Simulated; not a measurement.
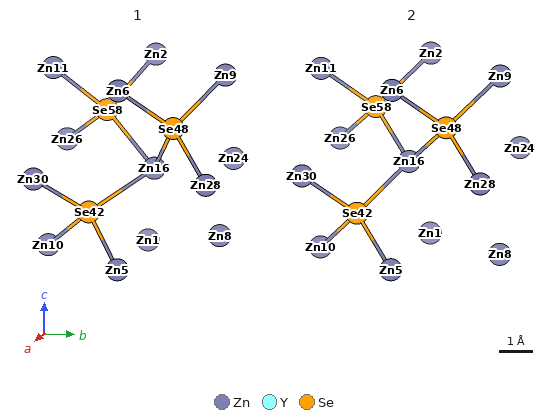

Two geometries of a defect cell of composition Zn₃₁YSe₃₁ (cell charge +1), drawn at one scale. One is the start of a relaxation, the other its converged end. The picture is a ball-and-stick view of the atoms within 4.2 Å of the atom that moves most (axes of the cell of the calculation (origin shifted)), seen slightly off an axis.

Computed with DFT, PBEsol, PAW, plane waves. Settings: plane-wave cutoff 420 eV; k-point mesh 1 × 1 × 1; mesh shifted by (0.25, 0.25, 0.25); no spin polarisation; atoms relaxed in a fixed cell; force threshold 0.03 eV/Å; at most 80 steps.

### Which of the two is the end point?

Structure 1 is the relaxed one. The atoms of the start lie slightly off their symmetric places, so part of the fall in energy undoes that. Zn16 moves most: 0.66 Å along [−1 2 −1]. Largest moves by element: Zn 0.66 Å, Se 0.32 Å, Y 0.18 Å. The cell doesn't change. Among the contacts that change: Zn16–Se42 2.380 → 2.574 Å, Zn16–Se58 2.421 → 2.574 Å, Zn10–Se42 2.488 → 2.425 Å, Zn2–Se58 2.478 → 2.420 Å. Among the angles between lasting bonds that change: Se42–Zn16–Se58 111.1° → 94.2°, Zn6–Se48–Zn16 108.3° → 122.2°, Zn16–Se42–Zn30 108.9° → 121.6°. After 10 geometry steps the energy has fallen by 2.430 eV per cell of the calculation. The largest force component goes from 2.1 to 0.027 eV/Å. Cost: 17 s on 1 × NVIDIA H100 80GB HBM3 with 4 threads of AMD EPYC 7R13 Processor, peak memory 1.7 GiB.

Limits of the set-up: the cell is charged, on a uniform background, and energies carry no finite-size correction.
